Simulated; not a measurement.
# W2Br3: the cost of one run

Computed with an electronic-structure code (DFT PBE, scalar-relativistic, plane waves, PAW, unless a step's input says otherwise).

2 further runs of the same task are left out: 2 set aside as unsound or not needed.

### Step 1. Starting point

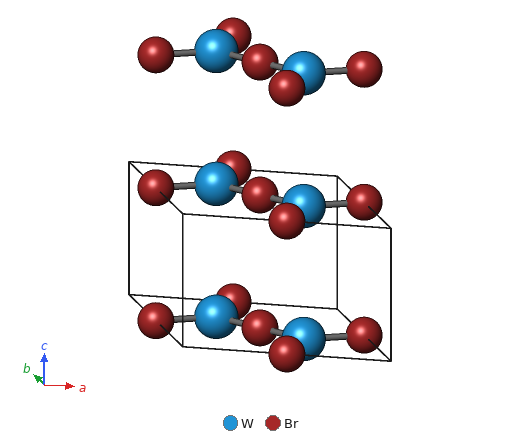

The starting structure, seen slightly off an axis (tungsten blue, bromine red). 1×1×2 cells are drawn. Atoms on the faces are drawn again on the opposite ones.

As a file:

```
W Br
1.0
     6.24332    0.00000    0.00000
    -3.12166    5.40687    0.00000
     0.00000    0.00000    3.96351
W Br
2 3
Direct
  0.33333 0.66667 0.00000
  0.66667 0.33333 0.00000
  0.50000 0.00000 0.00000
  0.00000 0.50000 0.00000
  0.50000 0.50000 0.00000
```

Recipe of the guess: random cell by space group and Wyckoff sites (P6/mmm, No. 191). Its size is a rough estimate.

### Step 2. The guess as it stands, on a coarse mesh

input.yaml

```yaml
crystal:
  lattice:
    - [6.24332115, 0.0, 0.0]
    - [-3.12166057, 5.40687472, 0.0]
    - [0.0, 0.0, 3.9635127]
  atoms:
    - { symbol: W, position: [0.33333333, 0.66666667, 0.0] }
    - { symbol: W, position: [0.66666667, 0.33333333, 0.0] }
    - { symbol: Br, position: [0.5, 0.0, 0.0] }
    - { symbol: Br, position: [0.0, 0.5, 0.0] }
    - { symbol: Br, position: [0.5, 0.5, 0.0] }
basis:
  ecutwfc: 420
kpoints:
  mp_grid: { grid: [3, 3, 4] }
hamiltonian:
  xc: pbe
scf:
  occupations: { method: gaussian, width: 0.1 }
  lower_state_search: "off"
output:
  forces: true
  stress: true
  eigenvalues: true
```

Run with:

```bash
> dft run input.yaml --threads 1 --pin off --max-ram 2560MiB --backend cpu --events-out ev --progress --plain --runs-dir out
```

**Question.** How long does this run take on 1 thread of Intel Xeon 6975P-C (Granite Rapids), shared host, and how much memory does it need?

About 1.4 s, with a peak of 0.39 GiB.
